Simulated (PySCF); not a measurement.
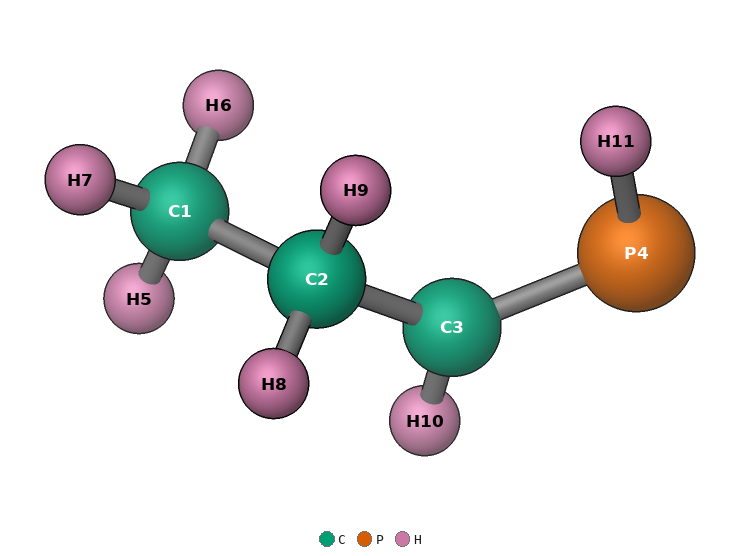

Computed geometry: GFN2-xTB optimisation. No frequency run is at hand to confirm it as a minimum. Properties computed with B3LYP/pcJ-1 indirect spin-spin coupling, non-relativistic, gas phase (PySCF 2.14.0). Isotopes: 13C, 1H, 31P.

Give the spin–spin coupling constants of these pairs, with the number of bonds between them: C3/P4, P4/H11, C2/P4, P4/H10, C1/P4, P4/H8, P4/H9.

```
   pair  bonds apart  J (Hz)
 C3, P4            1   −42.4
P4, H11            1   113.2
 C2, P4            2   −21.1
P4, H10            2    44.5
 C1, P4            3    11.5
 P4, H8            3    17.2
 P4, H9            3     5.7
```

The geometry is semi-empirical. Around P such bond lengths and angles can be off by a tenth of an ångström or more and by several degrees, and values that hang on the shape move with them.

The B3LYP/pcJ-1 indirect spin-spin coupling run behind this (11 atoms in its input) took 16 s of wall time on one thread of Arm Neoverse V1, with a peak memory of 0.75 GiB. The host was shared with other jobs.
